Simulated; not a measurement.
# A series of single points on RaS

System: RaS (Pm-3m, 2 atoms in the cell).
Method: DFT PBEsol, scalar-relativistic, plane waves, PAW, no spin polarisation.

The 9 runs differ only in the geometry, by an even scaling of the cell at fixed fractional positions. The structure was built on a prototype by a generator; it need not be a known phase.

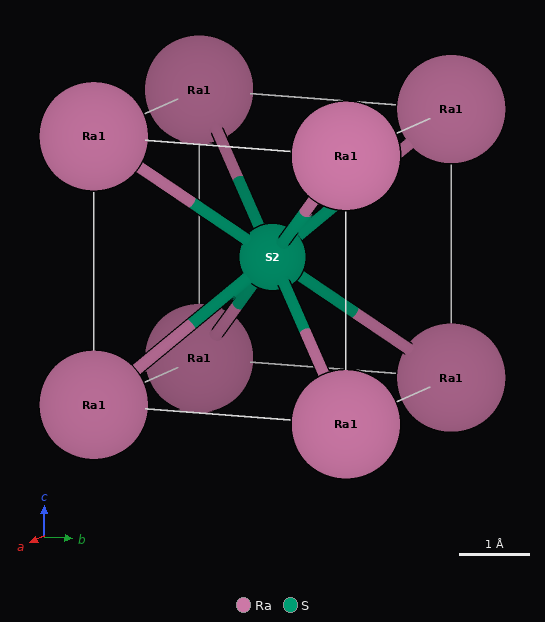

Figure 1. The structure of run 5 (ball-and-stick view of the cell of the calculation, seen slightly off an axis; atoms are numbered from 1 in the order of the input).

## Input of run 5
```yaml
crystal:
  lattice:
    - [3.904548747, 0.0, 0.0]
    - [0.0, 3.904548747, 0.0]
    - [0.0, 0.0, 3.904548747]
  atoms:
    - { symbol: Ra, position: [0.0, 0.0, 0.0] }
    - { symbol: S, position: [0.5, 0.5, 0.5] }
basis:
  ecutwfc: 600
  ecutrho_ratio: 5
kpoints:
  mp_grid: { grid: [8, 8, 8] }
hamiltonian:
  xc: pbesol
scf:
  occupations: { method: gaussian, width: 0.05 }
output:
  forces: true
  stress: true
  eigenvalues: true
```

Lattice vectors (Å) and fractional positions of run 5:
```
   3.904549    0.000000    0.000000
   0.000000    3.904549    0.000000
   0.000000    0.000000    3.904549
Ra  0.000000  0.000000  0.000000
S   0.500000  0.500000  0.500000
```

Run 8 differs from it as follows:
```diff
-    - [3.904548747, 0.0, 0.0]
-    - [0.0, 3.904548747, 0.0]
-    - [0.0, 0.0, 3.904548747]
+    - [4.0403759657, 0.0, 0.0]
+    - [0.0, 4.0403759657, 0.0]
+    - [0.0, 0.0, 4.0403759657]
```

## Results, with one run withheld

```csv
run,volume per atom (Å³),"free energy per atom, from the lowest run given (meV)",pressure (GPa),gap on the mesh (eV)
1,27.828,7.52,2.15,1.58
2,28.408,1.82,1.02,1.63
3,28.988,0.00,0.01,1.68
4,29.568,1.65,−0.90,1.73
5,29.763,2.93,−1.19,1.74
6,30.147,6.42,−1.72,1.77
7,31.330,24.51,−3.13,1.84
8,32.979,?,?,?
9,34.235,104.79,−5.50,1.95
```

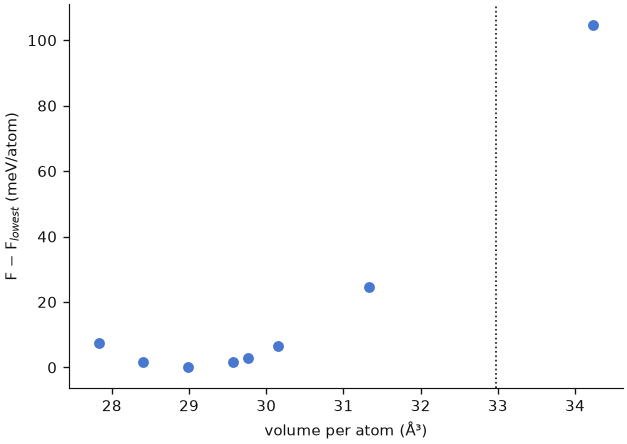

Figure 2. Free energy per atom of the runs given; the dotted line marks run 8.

Fit the runs given and predict run 8.

A cubic polynomial in V^(−2/3) (the Birch–Murnaghan form), fitted to the 8 runs given, misses them by under 0.01 meV per atom. With x = V^(−2/3) − 0.10371 Å⁻², it reads F = 4.3911 − 3889.3 x + 8.5628e+05 x² + 1.9391e+06 x³ (meV per atom). At run 8 it gives 64.89 meV per atom, and the run itself gives 64.88. The slope of the fit gives a pressure −dF/dV of −4.64 GPa there, and the run prints −4.64 GPa. The fit has its minimum at 28.991 Å³ per atom, where V d²F/dV² gives 48 GPa: the bulk modulus at this level, since symmetry fixes the shape and the positions. The gap on the mesh goes, without turning, from 1.58 eV in run 1 to 1.95 eV in run 9; run 8 has 1.92 eV. These are gaps of this functional on this mesh, which can miss the band edges; they aren't the measured gap.

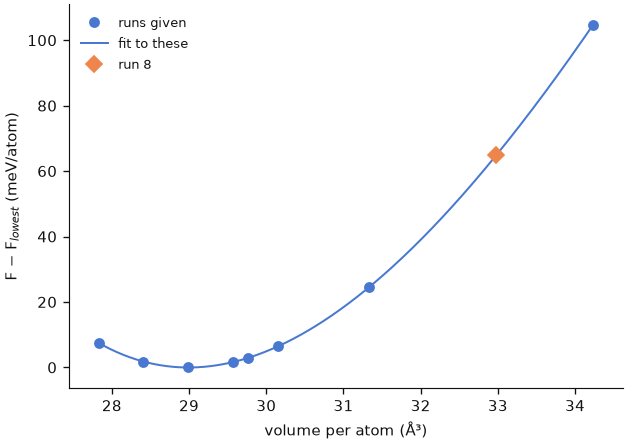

Figure 3. The fit and the withheld run.

## Output, shortened to warnings, some set-up lines, iterations and results (run 8)
```
Basis set: ecut = 600 eV, 2205 PW (Γ), exchange–correlation on 80×80×80 points (8 copies of the dense FFT grid, shifted against one another)
Symmetry: 48 space group operations
k-points: 35 of 512
Initial density: superposition of atomic densities (chi_scale 0.1, normalization cell, long waves kept (reshape's long-wave potential 0.00 eV rms))
[...]
SCF iter   1: F=—  HF=-16074.055897 eV  |F-HF|=—  |Δ(HF+E_count)|=         —  Δρ=2.63e-2  dr2=7.27e-1  ethr=3.10e-3  ⟨swp⟩=8.1  Hψ=3919  notcnv=0
SCF iter   2: F=—  HF=-16073.864814 eV  |F-HF|=—  |Δ(HF+E_count)|=   1.91e-1  Δρ=1.07e-2  dr2=9.75e-2  ethr=2.80e-3  ⟨swp⟩=3.2  Hψ=1185  notcnv=0
SCF iter   3: F=—  HF=-16073.848208 eV  |F-HF|=—  |Δ(HF+E_count)|=   1.66e-2  Δρ=4.20e-3  dr2=1.23e-2  ethr=3.75e-4  ⟨swp⟩=3.0  Hψ=1127  notcnv=0
SCF iter   4: F=—  HF=-16073.851617 eV  |F-HF|=—  |Δ(HF+E_count)|=   3.41e-3  Δρ=6.76e-4  dr2=3.27e-4  ethr=4.74e-5  ⟨swp⟩=2.1  Hψ=1017  notcnv=0
SCF iter   5: F=—  HF=-16073.851872 eV  |F-HF|=—  |Δ(HF+E_count)|=   2.55e-4  Δρ=1.09e-4  dr2=7.51e-6  ethr=1.26e-6  ⟨swp⟩=2.0  Hψ=848  notcnv=0
SCF iter   6: F=—  HF=-16073.851875 eV  |F-HF|=—  |Δ(HF+E_count)|=   2.64e-6  Δρ=2.07e-5  dr2=2.65e-7  ethr=2.89e-8  ⟨swp⟩=2.1  Hψ=880  notcnv=0
SCF iter   7: F=-16073.851875 eV  HF=-16073.851875 eV  |F-HF|=1.63e-9  |Δ(HF+E_count)|=   1.01e-7  Δρ=2.25e-6  dr2=2.05e-9  ethr=3.85e-10  ⟨swp⟩=7.2  Hψ=3454  notcnv=0
SCF 1 converged in 7 iterations: F = -16073.851875 eV  dr2 = 2.05e-9
SCF converged after 7 iterations
Free energy (F): -16073.851875 eV
Harris-Foulkes:  -16073.851875 eV  (|F-HF|=1.63e-9)
Internal energy: -16073.851875 eV  (E = F + TS)
E sigma→0 (E₀):  -16073.851875 eV
Fermi energy:    9.408569 eV
--- Per-component energies (eV) ---
  E_band       = -557.604673
  E_kinetic    = 430.268568
  E_local      = -3084.561205  (includes V_loc(G=0)·N_el)
  E_nonlocal   = 516.438408
  E_hartree    = 1145.396164
  E_xc         = -690.250638
  E_vxc        = -283.325087  (∫ρ·V_xc dr)
  E_paw        = -11844.052655  (= ΣΔE_a)
  E_vpaw       = -427.216560  (= ΣTr[D̂ρ^β])
  E_aug_tail   = 0.000230  (compensation charges beyond the density's cutoff)
  E_ewald      = -2547.370911
  E_core_change = 0.280164  (= ΣΔE_core)
  E_smearing   = -0.000000  (= −TS)
  E_closure    = 0.000000  (closes the sum)
  Σ components = -16073.851875   (vs F -16073.851875, Δ=0.00e0)
--- Forces (eV/Å), atoms counted from 1 ---
  atom   1  Ra    -0.00000000    -0.00000000     0.00000000
  atom   2  S      0.00000000     0.00000000     0.00000000
  max |Σ_I F_I| component: 2.83e-30 eV/Å
--- Stress (GPa, compression-positive) ---
       -4.637902      -0.000000       0.000000
        0.000000      -4.637902       0.000000
        0.000000       0.000000      -4.637902
  P = ⅓ Tr σ = -4.6379 GPa (-46.379 kbar)
```

Notes: Spin–orbit coupling is left out, which matters for Ra.

Run times: 9 timed runs behind this (PBEsol single point; inputs of 2 atoms) took 1.2 to 2.2 s of wall time each (median 1.5 s), on 4 threads (processor not recorded). The program was a development build.
